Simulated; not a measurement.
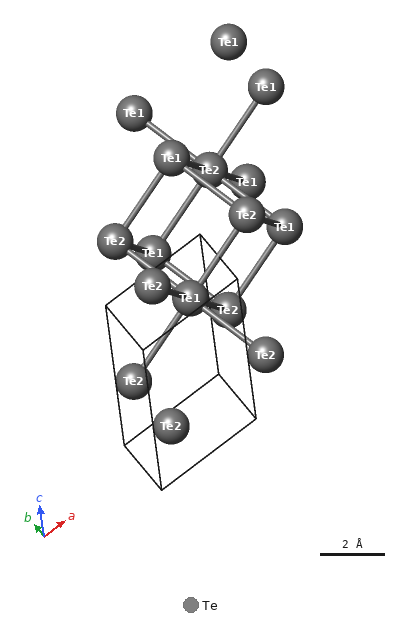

Fig. 1: The input geometry (ball-and-stick view of the reduced cell, repeated 2 × 2 × 2, seen slightly off an axis; atoms are numbered from 1 in the order of the input). Near neighbours in the crystal (not all of them lie inside the picture): Te has 6 Te at 3.20 Å.

## Single-point calculation of Te

System: Te (2 atoms in the cell).
Method: DFT, PBE, all-electron PAW with datasets made for the crystal, scalar-relativistic, no spin polarisation.

It belongs to a series of runs on one base structure; here: volume scaled by 1, crystal datasets. Figures and captions count atoms from 1; the log counts them from 0 in places.

### The input
```yaml
crystal:
  lattice:
    - [2.2627748831, -1.3064136879, 3.6966903706]
    - [0.0, 2.6128273758, 3.6966903706]
    - [-2.2627748831, -1.3064136879, 3.6966903706]
  atoms:
    - { symbol: Te, position: [0.2499982837, 0.2499982837, 0.2499982837] }
    - { symbol: Te, position: [-0.2499982837, -0.2499982837, -0.2499982837] }
kpoints:
  mp_grid: { grid: [12, 12, 12] }
scf:
  occupations: { method: fermi_dirac, width: 0.05 }
hamiltonian:
  xc: pbe
  pseudopotentials: { kind: all_electron, datasets: crystal }
output:
  forces: true
  stress: true
  eigenvalues: true
```

Hardware: 1 thread of Intel Xeon (Granite Rapids), 64 GiB of memory available, shared host.

Command:
```bash
dft run input.yaml --threads 1 --pin off --max-ram 2048MiB --backend cpu --events-out ev --progress --plain --runs-dir out
```

### Log
```
Warning: the atoms were moved onto the symmetric positions of the space group found under crystal.symmetry.tolerance 1.0e-5 (fractional; no operation is sought that the atoms, as they stand in a round, miss by more than twice it, and no atom is moved by as much as it), and the run uses the moved positions. Before a round's move an operation carried an atom to 3.81e-5 Å from where it should land, the largest such distance. Atom 0 (counting from 0) moved farthest, by 1.90e-5 Å; the longest move in fractions of the cell, of whichever atom, is 0.29 of the tolerance, in 1 round. To run the atoms as typed, lower crystal.symmetry.tolerance until the operations that they miss are no longer found, or set crystal.symmetry.detect: false (a key that needs symmetry detection or time reversal refuses this as the deck is read). The positions used, in the order of the run's atom list: position: [0.25, 0.25, 0.25]; position: [-0.25, -0.25, -0.25]; The lattice was moved too: crystal.lattice keeps the space group found at crystal.symmetry.tolerance 1.0e-5 only nearly: the operation that it misses by the most changes a squared length by the fraction 3.54e-11. The run uses the lattice that is a stretch of the typed one, with no rotation, onto the one that keeps every operation to a double's rounding (on a very oblique basis the stretch itself rounds by more); the deck's lattice vector that moved farthest moved by 2.67e-11 Å. To run the lattice as typed, set crystal.symmetry.detect: false, as for the atoms. crystal.lattice made exact, in Å and degrees: [[2.262774883123115, -1.3064136878866546, 3.6966903706], [0.0, 2.612827375773309, 3.6966903706], [-2.262774883123115, -1.3064136878866546, 3.6966903706]]. Pasted over the deck's crystal.lattice, beside positions in fractional coordinates, it runs the same cell (given as lengths and angles, that cell in the form's own orientation, a rigid turn of the misfit's size from the one run here, for which a checkpoint.post_process_only pass over this run's state can be refused: where this run relaxes nothing, give such a pass this deck's own crystal.lattice, as typed; behind a relaxation, as crystal.lattice, the state's own cell, identity.cell in its checkpoint.json), and a matrix so pasted ends this notice, except on a very skew basis of the lattice, where the rounding of the pasted numbers themselves can read as a misfit: the cell is then moved again, and that move is told again. The lattice as run is in this notice's lattice.as_run_ang field (Run.prep()["deck_notices"] in Python, the deck_notice line of an events file, deck_notices of dft run --dry-run=json, or deck_notices in record.json in the deck's checkpoint.write directory).
hamiltonian.pseudopotentials.datasets: crystal makes datasets for this crystal and solves the spheres of its atoms anew in each pass: cutoff 140.0 eV, the density's 700.0 eV; recipe 1705493716fc.33, for an error of 0.50 meV an atom under PBE, 1.0 meV for the cell; an energy difference from a run of another recipe may be off by several times the error for the cell, under r2SCAN by more, where some 0.1 meV an atom stays at smaller errors; Te in spheres of 1.376 Å, 6 of its electrons in bands, 10 on its site; only band paths and densities of states list, in semicore columns, the levels of the semicore shells that are solved separately: 4d of Te
Engine: dft, x86_64-unknown-linux-gnu
Pseudopotentials: kind: all_electron
Pseudopotential: Te, paw, valence charge 16, recommended cutoff 140 eV (normal), crystal/all_electron/pbe/scalar/gaussian/Te, Koelling and Harmon's equation, gaussian nucleus
Functional definition: PBE
  parameter kappa = 0.804
  parameter beta = 0.06672455060314922
  exchange = pbe_x(kappa = kappa, mu = beta*pi^2/3)
  correlation = pbe_c(beta = beta)
Crystal: 2 atoms, lattice volume = 65.567 Å³
Basis set: ecut = 140 eV, 259 PW (Γ), exchange–correlation on 40×40×40 points (8 copies of the dense FFT grid, shifted against one another)
Bands: 10, of which v1, the nominal top of the filled ones, is band 6 counted from 1 (5 counted from 0)
Symmetry: 24 space group operations
Space group: R-3m (ITA 166), of the structure as read, at distance tolerance 4.0e-5 Å
k-points: 189 of 1728
Non-local potential: Te, projectors of the file, l = 0: 1, l = 1: 1
PAW form: soft (Blöchl's): semilocal exchange-correlation on the pseudo side does not see the compensation charge
PAW one-centre angular grid: Te, 110 points (default); XC on its mesh's 1857 points in the sphere
Initial density: superposition of atomic densities (neutral atoms: chi_scale 0, normalization atom)
Initial wavefunctions: pseudopotential atomic-orbital guess
Functional: x = pbe(κ = 0.804, μ = 0.2195149727645171), c = pbe(β = 0.06672455060314922)
iter 1 solved again at ethr=5.12e-4 eV; its pass at ethr=1.00e-1 eV (dr2=6.15e-2 eV) is discarded
SCF iter   1: F=—  HF=-369768.642125 eV  |F-HF|=—  |Δ(HF+E_count)|=         —  Δρ=9.24e-3  dr2=4.07e-2  ethr=5.12e-4  ⟨swp⟩=6.8  Hψ=14404  notcnv=0
preconditioner: auto → Kerker (q_TF=auto, 2.056 Å⁻¹)  [metal: Δε(μ)=0.045 eV  Ē_g=9.193 eV  σ=0.050 eV  W_gap=0.22  n_scr=14 (ndim 8)  ℏωp=15.9 eV  f_vac=0.000  D(μ)=1.21/eV (n_scr^D=8)]
SCF iter   2: F=—  HF=-369768.646350 eV  |F-HF|=—  |Δ(HF+E_count)|=   4.23e-3  Δρ=5.82e-3  dr2=1.68e-2  ethr=3.39e-4  ⟨swp⟩=2.5  Hψ=3660  notcnv=1  defer=44
iter 3 solved again at ethr=4.57e-6 eV; its pass at ethr=1.40e-4 eV (dr2=5.48e-4 eV) is discarded
SCF iter   3: F=—  HF=-369768.649628 eV  |F-HF|=—  |Δ(HF+E_count)|=   3.28e-3  Δρ=8.63e-4  dr2=5.17e-4  ethr=4.57e-6  ⟨swp⟩=2.2  Hψ=7780  notcnv=0  defer=25
SCF iter   4: F=—  HF=-369768.649789 eV  |F-HF|=—  |Δ(HF+E_count)|=   1.61e-4  Δρ=4.29e-4  dr2=1.48e-4  ethr=4.31e-6  ⟨swp⟩=2.1  Hψ=3160  notcnv=0  defer=12
SCF iter   5: F=—  HF=-369768.649909 eV  |F-HF|=—  |Δ(HF+E_count)|=   1.20e-4  Δρ=7.33e-5  dr2=5.88e-6  ethr=1.23e-6  ⟨swp⟩=3.0  Hψ=3612  notcnv=0  defer=9
SCF iter   6: F=—  HF=-369768.649918 eV  |F-HF|=—  |Δ(HF+E_count)|=   9.17e-6  Δρ=1.27e-5  dr2=2.08e-7  ethr=4.90e-8  ⟨swp⟩=3.1  Hψ=4010  notcnv=0  defer=7
SCF iter   7: F=-369768.649919 eV  HF=-369768.649919 eV  |F-HF|=6.81e-9  |Δ(HF+E_count)|=   1.93e-7  Δρ=2.60e-6  dr2=3.88e-9  ethr=1.73e-9  ⟨swp⟩=3.0  Hψ=4332  notcnv=0  defer=8
SCF 1 converged in 7 iterations: F = -369768.649925 eV  dr2 = 3.88e-9
  Residual-converged pass: ⟨swp⟩=3.1  Hψ=3770  notcnv=0  max |occ|·‖R‖ = 5.3e-6 eV (tolerance 5.3e-6 eV)  dr2=3.82e-9  dr2_onsite=1.57e-8  max |Δocc| = 1.4e-9
  greatest PAW one-centre occupation: 0.819 electrons in one spin orbital (limit 2), on the Te atom at site 1 (counted from 0), in its partial waves of l = 0
```

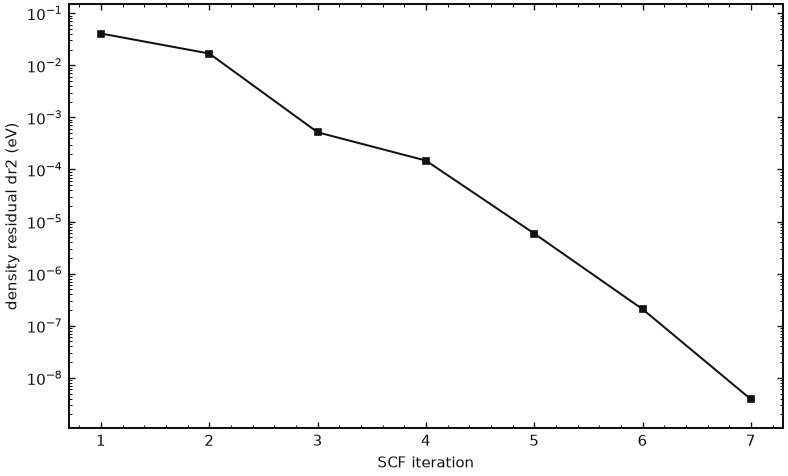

Fig. 2: Convergence of the self-consistent field: density residual dr2 against the SCF iteration. The residual falls at every step.

```
SCF converged after 7 iterations
Free energy (F): -369768.649925 eV
Harris-Foulkes:  -369768.649925 eV  (|F-HF|=6.81e-9)
Internal energy: -369768.639848 eV  (E = F + TS)
E sigma→0 (E₀):  -369768.644886 eV
Entropy (-TS):   -0.010077 eV (-5.038 meV/atom)
Past the cutoff: the bands carry plane waves up to 1.75 times it, of which those up to 1.5 times it add -0.000241 eV an atom, each by itself; the spheres take 0.000131 eV an atom off the energy for waves past 1.75 times it
By the cutoff:   a pressure is off by up to 0.005 GPa (1.2 times the spheres' own share and the shells' term, over an atom's volume, and 0.004 GPa: a bound that held against runs at twice the plane waves)
Past the cutoffs: a stress includes 0.0006 GPa for waves and charges beyond them, in addition to the slope of what the spheres take
In the spheres:  the bands' charges fall short by 2.2e-8 e at most (sound up to 1e-3), those of shells solved beside the bands by 3.0e-7 e (sound up to 5e-4)
Fermi energy:    11.410696 eV
--- Per-component energies (eV) ---
  E_band       = 68.713610
  E_kinetic    = 151.765572
  E_local      = -2767.226941  (includes V_loc(G=0)·N_el)
  E_nonlocal   = 12.140020
  E_hartree    = 1295.704906
  E_xc         = -174.647168
  E_vxc        = -201.070400  (∫ρ·V_xc dr)
  E_paw        = -374545.304190  (= ΣΔE_a)
  E_vpaw       = -9245.196680  (= ΣTr[D̂ρ^β])
  E_ewald      = -3267.968358
  E_smearing   = -0.010077  (= −TS)
  E_closure    = 9526.896311  (closes the sum)
  Σ components = -369768.649925   (vs F -369768.649925, Δ=0.00e0)
  The terms above E_closure are by the made datasets' own strengths, without shells solved beside the bands.
--- Forces (eV/Å), atoms counted from 1 ---
  atom   1  Te     0.00000000     0.00000000     0.00000000
  atom   2  Te     0.00000000     0.00000000     0.00000000
  max |Σ_I F_I| component: 1.38e-25 eV/Å
--- Stress (GPa, compression-positive) ---
        0.005824      -0.000000      -0.000000
       -0.000000       0.005824       0.000000
       -0.000000      -0.000000       0.002298
  P = ⅓ Tr σ = 0.0046 GPa (0.046 kbar)
  It holds what live shells' own plane waves past their cutoff add
--- Band table (eV; the first three rows and the last of 189) ---
  k-point 0: bands = ["-2.1866", "3.0974", "8.4407", "8.4446", "8.4446", "12.5805", "12.5805", "12.5824", "15.9010"]
  k-point 1: bands = ["-2.1255", "2.9415", "8.4623", "8.4657", "8.5144", "12.3512", "12.3526", "12.3726", "15.8594"]
  k-point 2: bands = ["-1.9432", "2.5177", "8.5301", "8.5333", "8.6919", "11.8075", "11.8084", "11.8747", "15.8910"]
  k-point 188: bands = ["-0.1209", "-0.1209", "9.5098", "9.5098", "9.5098", "9.5098", "9.7967", "9.7967", "18.7729"]
```

### Key numbers

- outcome: converged
- space group (tolerance 0.01 Å): Pm-3m (221)
- electrons in bands (core shells apart): 12
- free energy: −369768.6499 eV
- Fermi energy: 11.411 eV
- pressure: 0.00 GPa
- largest force (length of the vector): under 0.001 eV/Å
- wall time: 6.2 s
- peak memory: 0.46 GiB

### Remarks

The program warns: the structure was made exactly symmetric.
